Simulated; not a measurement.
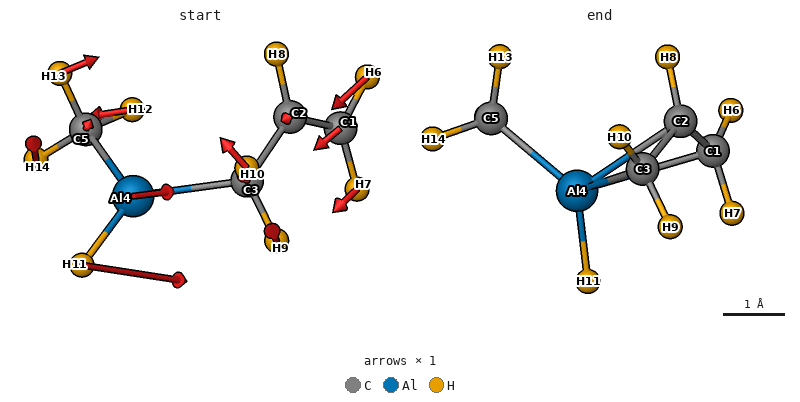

The structure of C4H9Al before (left) and after (right) a relaxation, at one scale. The red arrows give the displacements, at their true length.

A ball-and-stick model, seen from a free direction.

The start comes from PBE-D4/def2-SVP.

Level of theory: RKS PBE0-D4/def2-TZVP. Set-up: force threshold 0.005 eV/Å; at most 150 steps.

> Describe what moved and what it gained.

After 51 accepted moves (55 points after the start) the energy has fallen by 6.81 kcal/mol. Largest force component: 0.61 eV/Å at the start, 0.0046 eV/Å at the end. The line search rejected the trial steps at points 19, 40, 43, 44 of the run, counted from 0. The forces were under the threshold at step 51 (counted from 0), but the run went on from there. H11 moves most after the best rigid fit: 2.62 Å. By element the largest moves are H 2.62 Å, Al 1.02 Å, C 0.60 Å. Near-neighbour distances that change, for instance: C1–Al4 3.830 → 2.398 Å, C2–Al4 2.924 → 2.179 Å, C3–Al4 1.992 → 2.057 Å, C2–C3 1.492 → 1.439 Å. New bonds form, among them: C1–Al4 (3.83 → 2.40 Å). Among the angles between lasting bonds that change: C2–C3–Al4 113.4° → 74.8°, Al4–C3–H10 107.4° → 123.9°, H9–C3–H10 105.9° → 114.4°. Among other motions, groups turn about Al4–C5 by about 105°.

The PBE0-D4/def2-TZVP relaxation behind this (14 atoms in its input) took 2.2 min of wall time on 4 threads of Intel Xeon Platinum 8488C. The command was `dft run in.yaml --threads 4 --pin off --events-out ev --progress --plain --max-ram 10444MiB`. The host was shared, so the time is rough. The program was a development build.
